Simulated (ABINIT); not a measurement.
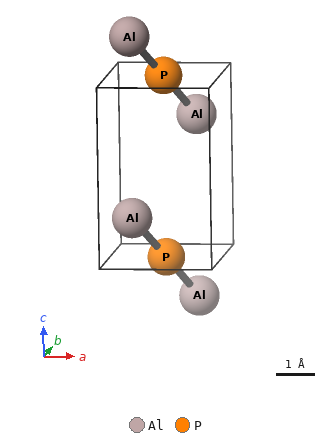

Figure 1. The structure (ball-and-stick view of the cell of the calculation, seen slightly off an axis). An atom can appear more than once, as a periodic image. Near neighbours in the periodic cell (some may lie outside the picture): Al has 1 P at 1.86 to 1.88 Å; P has 2 Al at 1.86 to 1.88 Å.

## Phonon calculation, with input and output: Al₂P (part 1 of 3)

System: Al₂P (P1, 3 atoms in the cell).
Method: Kohn-Sham DFT of a periodic cell, PBEsol, JTH PAW PBE v2.0, no spin polarisation (ABINIT 10.8.3).

The structure was made by swapping elements on the sites of another compound; it need not be a known phase.

## Input
```
# Datasets
ndtset 2

# Pseudopotentials
pp_dirpath "./"
pseudos "Al.GGA_PBE-JTH.xml, P.GGA_PBE-JTH.xml"

# Structure
acell 3*1.0
rprim
     4.7640790799    -3.2045374688     0.0000000000
     4.7640790799     3.2045374688     0.0000000000
    -0.9132290848     0.0000000000     9.4842982400
ntypat 2
znucl 13 15
natom 3
typat 1 1 2
chkprim 0
chksymtnons 0
tolsym 1.0e-6
xred
   0.7371010000   0.7579130000   0.7509050000
   0.2520320000   0.2375580000   0.2494110000
   0.5001610000   0.4971450000  -0.0000730000

# Plane-wave basis
ecut 15.0
pawecutdg 30.0
pawxcdev 0

# k points
ngkpt 8 8 4
nshiftk 1
shiftk 0.0 0.0 0.0

# Exchange and correlation
ixc -116133

# Bands and occupations
nband 14
occopt 3
tsmear 0.05 eV

# SCF cycle
nstep 80

# Output
prteig 0
prtebands 0
prtwf 0
prtden 0
prtpot 0

# Dataset 1: ground state
kptopt1 1
tolvrs1 1.0e-11
prtwf1 1
tolwfr1 1.0e-14
nbdbuf1 4
nline1 6

# Dataset 2: response at q = 0 to atomic displacements
rfphon2 1
rfatpol2 1 3
rfdir2 1 1 1
getwfk2 1
kptopt2 2
nqpt2 1
qpt2 0.0 0.0 0.0
tolvrs2 1.0e-8
```

## File mrgddb.in
```
merged_DDB
Al2P
2
runo_DS1_DDB
runo_DS2_DDB
```

## File anaddb.abi
```
ddb_filepath "merged_DDB"
output_file "anaddb.abo"
outdata_prefix "ana"
asr 2
chneut 0
dipdip 0
dieflag 0
enunit 0
eivec 1
nph1l 1
qph1l 0.0 0.0 0.0 1.0
```

Run on 1 thread of Intel Xeon @ 2.50GHz (Skylake/Cascade Lake), 128 GiB of memory available, shared host.

Launched with:
```bash
abinit run.abi > log 2>&1
mrgddb < mrgddb.in > mrgddb.log 2>&1
anaddb anaddb.abi > anaddb.log 2>&1
```

## Output
```
.Version 10.8.3 of ABINIT
 DATASET    1 : space group P1 (#  1); Bravais aP (primitive triclinic)
================================================================================
 Values of the parameters that define the memory need for DATASET  1.
     intxc =       0    ionmov =       0      iscf =      17    lmnmax =       8
     lnmax =       4     mgfft =      36  mpssoang =       2    mqgrid =    3001
     natom =       3  nloc_mem =       2    nspden =       1   nspinor =       1
    nsppol =       1      nsym =       1    n1xccc =       1    ntypat =       2
    occopt =       3   xclevel =       2
       mpw =         824          nfft =       20736          nkpt =         132
 PAW method is used; the additional fine FFT grid is defined by:
   mgfftf=        48    nfftf =     43200
================================================================================
================================================================================

 DATASET    2 : space group P1 (#  1); Bravais aP (primitive triclinic)
================================================================================
 Values of the parameters that define the memory need for DATASET  2 (RF).
     intxc =       0      iscf =       7    lmnmax =       8     lnmax =       4
     mgfft =      36  mpssoang =       2    mqgrid =    3001     natom =       3
  nloc_mem =       2    nspden =       1   nspinor =       1    nsppol =       1
      nsym =       1    n1xccc =       1    ntypat =       2    occopt =       3
   xclevel =       2
      nfft =       20736          nkpt =         132
================================================================================
================================================================================

--------------------------------------------------------------------------------
------------- Echo of variables that govern the present computation ------------
--------------------------------------------------------------------------------
 -outvars: echo values of preprocessed input variables --------
            acell      1.0000000000E+00  1.0000000000E+00  1.0000000000E+00 Bohr
              amu      2.69815390E+01  3.09737620E+01
          chkprim           0
      chksymtnons           0
             ecut      1.50000000E+01 Hartree
           getwfk1          0
           getwfk2          1
             iscf1         17
             iscf2          7
                       outvar_i_n : Printing only first  50 k-points.
              ixc     -116133
           jdtset        1    2
                       outvar_i_n : Printing only first  50 k-points.
           kptopt1          1
           kptopt2          2
         kptrlatt        8    0    0      0    8    0      0    0    4
          kptrlen      3.81126542E+01
            natom           3
            nband          14
           nbdbuf1          4
           nbdbuf2          2
           ndtset           2
            ngfft          24      24      36
          ngfftdg          30      30      48
             nkpt         132
            nline1          6
            nline2          4
             nqpt1          0
             nqpt2          1
            nstep          80
             nsym           1
           ntypat           2
                       prtocc : prtvol=0, do not print more k-points.
           occopt           3
        optdriver1          0
        optdriver2          1
        pawecutdg      3.00000000E+01 Hartree
         pawxcdev           0
           prtden           0
        prtebands           0
           prteig           0
            prtwf1          1
            prtwf2          0
           rfphon1          0
           rfphon2          1
            rprim      4.7640790799E+00 -3.2045374688E+00  0.0000000000E+00
                       4.7640790799E+00  3.2045374688E+00  0.0000000000E+00
                      -9.1322908480E-01  0.0000000000E+00  9.4842982400E+00
          spgroup           1
           tolsym      1.00000000E-06
           tolvrs1     1.00000000E-11
           tolvrs2     1.00000000E-08
           tolwfr1     1.00000000E-14
           tolwfr2     0.00000000E+00
           tsmear      1.83746611E-03 Hartree
            typat      1  1  2
           useylm           1
                       outvars : Printing only first  50 k-points.
           xangst      3.4061108366E+00  3.5292327754E-02  3.7686979464E+00
                       1.1137466264E+00 -2.4544548910E-02  1.2517625046E+00
                       2.5142856689E+00 -5.1144368877E-03 -3.6637783752E-04
            xcart      6.4366166356E+00  6.6692833801E-02  7.1218069699E+00
                       2.1046760975E+00 -4.6382475323E-02  2.3654883083E+00
                       4.7513113166E+00 -9.6648850059E-03 -6.9235377152E-04
             xred      7.3710100000E-01  7.5791300000E-01  7.5090500000E-01
                       2.5203200000E-01  2.3755800000E-01  2.4941100000E-01
                       5.0016100000E-01  4.9714500000E-01 -7.3000000000E-05
            znucl       13.00000   15.00000

================================================================================

 chkinp: Checking input parameters for consistency, jdtset=   1.

 chkinp: Checking input parameters for consistency, jdtset=   2.

================================================================================
== DATASET  1 ==================================================================

--- !DatasetInfo
iteration_state: {dtset: 1, }
dimensions: {natom: 3, nkpt: 132, mband: 14, nsppol: 1, nspinor: 1, nspden: 1, mpw: 824, }
cutoff_energies: {ecut:  15.0, pawecutdg:  30.0, }
electrons: {nelect:   1.10000000E+01, charge:   0.00000000E+00, occopt:   3.00000000E+00, tsmear:   1.83746611E-03, }
meta: {optdriver: 0, ionmov: 0, optcell: 0, iscf: 17, paral_kgb: 0, }
...

 Real(R)+Recip(G) space primitive vectors, cartesian coordinates (Bohr,Bohr^-1):
 R(1)=  4.7640791 -3.2045375  0.0000000  G(1)=  0.1049521 -0.1560288  0.0101057
 R(2)=  4.7640791  3.2045375  0.0000000  G(2)=  0.1049521  0.1560288  0.0101057
 R(3)= -0.9132291  0.0000000  9.4842982  G(3)=  0.0000000  0.0000000  0.1054374
 Unit cell volume ucvol=  2.8958730E+02 bohr^3
 Angles (23,13,12)=  9.45614308E+01  9.45614308E+01  6.78531621E+01 degrees

 Coarse grid specifications (used for wave-functions):

 getcut: wavevector=  0.0000  0.0000  0.0000  ngfft=  24  24  36
         ecut(hartree)=     15.000   => boxcut(ratio)=   2.16737

 Fine grid specifications (used for densities):

 getcut: wavevector=  0.0000  0.0000  0.0000  ngfft=  30  30  48
         ecut(hartree)=     30.000   => boxcut(ratio)=   2.04334

--- Pseudopotential description ------------------------------------------------
- pspini: atom type   1  psp file is ./Al.GGA_PBE-JTH.xml
 Pseudopotential format is: paw10
 basis_size (lnmax)=  4 (lmn_size=  8), orbitals=   0   0   1   1
 Spheres core radius: rc_sph= 1.90363307
 Shapefunction is SIN type: shapef(r)=[sin(pi*r/rshp)/(pi*r/rshp)]**2
 Radius for shape functions =  1.60786206
 Compensation charge density is not taken into account in XC energy/potential

- pspini: atom type   2  psp file is ./P.GGA_PBE-JTH.xml
 Pseudopotential format is: paw10
 basis_size (lnmax)=  4 (lmn_size=  8), orbitals=   0   0   1   1
 Spheres core radius: rc_sph= 1.60765221
 Shapefunction is SIN type: shapef(r)=[sin(pi*r/rshp)/(pi*r/rshp)]**2
 Radius for shape functions =  1.60765221
 Compensation charge density is not taken into account in XC energy/potential

  -7.54604218E+01                                ecore*ucvol(ha*bohr**3)
--------------------------------------------------------------------------------

================================================================================

--- !BeginCycle
iteration_state: {dtset: 1, }
solver: {iscf: 17, nstep: 80, nline: 6, wfoptalg: 10, }
tolerances: {tolwfr: 1.00E-14, tolvrs: 1.00E-11, }
...

     iter   Etot(hartree)      deltaE(h)  residm     nres2
 ETOT  1  -10.623171969627    -1.062E+01 4.620E-01 2.889E+00
 ETOT  2  -10.707836478468    -8.466E-02 4.392E-05 4.516E-01
 ETOT  3  -10.703173020211     4.663E-03 3.686E-04 1.994E-02
 ETOT  4  -10.703179766906    -6.747E-06 4.628E-06 7.587E-03
 ETOT  5  -10.703140630890     3.914E-05 2.072E-06 2.419E-04
 ETOT  6  -10.703140641929    -1.104E-08 1.292E-08 8.389E-05
 ETOT  7  -10.703140140629     5.013E-07 8.146E-09 6.881E-06
 ETOT  8  -10.703140091331     4.930E-08 2.308E-09 6.497E-08
 ETOT  9  -10.703140092235    -9.036E-10 7.080E-12 3.188E-09
 ETOT 10  -10.703140092228     7.281E-12 7.669E-13 3.231E-10
 ETOT 11  -10.703140092227     6.128E-13 3.095E-14 2.877E-11
 ETOT 12  -10.703140092227     1.901E-13 9.978E-15 2.940E-12

 At SCF step   12  max residual=  9.98E-15 < tolwfr=  1.00E-14 AND nres2   =  2.94E-12 < tolvrs=  1.00E-11 =>converged.

 Cartesian components of stress tensor (hartree/bohr^3)
  sigma(1 1)= -3.42508769E-03  sigma(3 2)=  1.10896851E-05
  sigma(2 2)= -5.51450994E-04  sigma(3 1)=  2.24378787E-03
  sigma(3 3)= -2.25147220E-03  sigma(2 1)= -9.00838665E-05

--- !ResultsGS
iteration_state: {dtset: 1, }
comment   : Summary of ground state results
lattice_vectors:
- [  4.7640791,  -3.2045375,   0.0000000, ]
- [  4.7640791,   3.2045375,   0.0000000, ]
- [ -0.9132291,   0.0000000,   9.4842982, ]
lattice_lengths: [   5.74156,    5.74156,    9.52816, ]
lattice_angles: [ 94.561,  94.561,  67.853, ] # degrees, (23, 13, 12)
lattice_volume:   2.8958730E+02
convergence: {deltae:  1.901E-13, res2:  2.940E-12, residm:  9.978E-15, diffor: null, }
etotal    :  -1.07031401E+01
entropy   :   0.00000000E+00
fermie    :   3.89302984E-01
cartesian_stress_tensor: # hartree/bohr^3
- [ -3.42508769E-03,  -9.00838665E-05,   2.24378787E-03, ]
- [ -9.00838665E-05,  -5.51450994E-04,   1.10896851E-05, ]
- [  2.24378787E-03,   1.10896851E-05,  -2.25147220E-03, ]
pressure_GPa:   6.1078E+01
xred      :
- [  7.3710E-01,   7.5791E-01,   7.5091E-01, Al]
- [  2.5203E-01,   2.3756E-01,   2.4941E-01, Al]
- [  5.0016E-01,   4.9715E-01,  -7.3000E-05,  P]
cartesian_forces: # hartree/bohr
- [  1.45271205E-01,   1.05064062E-03,  -1.72689564E-01, ]
- [ -1.32866154E-01,   5.97338270E-05,   1.60775122E-01, ]
- [ -1.24050511E-02,  -1.11037445E-03,   1.19144423E-02, ]
force_length_stats: {min:   1.72357814E-02, max:   2.25669033E-01, mean:   1.50492095E-01, }
...

 Integrated electronic density in atomic spheres:
 ------------------------------------------------
 Atom  Sphere_radius  Integrated_density
    1        1.90363          0.94352615
    2        1.90363          0.93761881
    3        1.60765          1.84547175

================================================================================

 ----iterations are completed or convergence reached----

 Mean square residual over all n,k,spin=   57.651E-16; max=  99.781E-16
 reduced coordinates (array xred) for    3 atoms
       0.737101000000      0.757913000000      0.750905000000
       0.252032000000      0.237558000000      0.249411000000
       0.500161000000      0.497145000000     -0.000073000000
 rms dE/dt=  9.2053E-01; max dE/dt=  1.7705E+00; dE/dt below (all hartree)
    1      -0.688720528458     -0.695437758651      1.770517884610
    2       0.633172450275      0.632806015996     -1.646163778285
    3       0.055536572759      0.062669450115     -0.124316113539

 cartesian coordinates (angstrom) at end:
    1      3.40611083658690     0.03529232775391     3.76869794636831
    2      1.11374662635209    -0.02454454890977     1.25176250458003
    3      2.51428566893497    -0.00511443688765    -0.00036637783752

 cartesian forces (hartree/bohr) at end:
    1      0.14527120540054     0.00105064062348    -0.17268956426162
    2     -0.13286615430044     0.00005973382697     0.16077512194033
    3     -0.01240505110010    -0.00111037445046     0.01191444232129
 frms,max,avg= 1.0259177E-01 1.7268956E-01  -9.167E-07 -2.560E-06 -1.424E-06 h/b
```

Time and hardware: the PBEsol phonon run behind this took 9.9 min of wall time on one thread of Intel Xeon Platinum 8259CL (Skylake/Cascade Lake). The machine was shared with other jobs.
